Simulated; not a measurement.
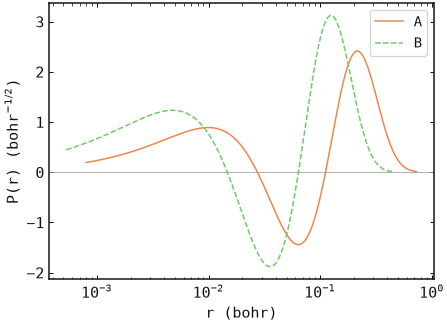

Two nuclei with the same 15 electrons, [Ne] 3s2 3p3 (3p1/2: 2, 3p3/2: 1), were computed: Am⁸⁰⁺; Eu⁴⁸⁺. Theory: Dirac Kohn-Sham, BLYP, spin-unpolarised, spherical densities, point nucleus (computed with the in-house radial solver).

The plot shows P(r) = r R(r) of the 3s orbital in both runs (large components where relativistic).

Question: Assign A and B.

Answer: A is Eu⁴⁸⁺ (⟨r⟩ = 0.227 bohr, eigenvalue −4389 eV); B is Am⁸⁰⁺ (⟨r⟩ = 0.131 bohr, eigenvalue −12.45 keV). The larger nuclear charge pulls the orbital in.

Cost: two timed runs behind this needed 0.07 s of wall time each, on one thread (processor not recorded).
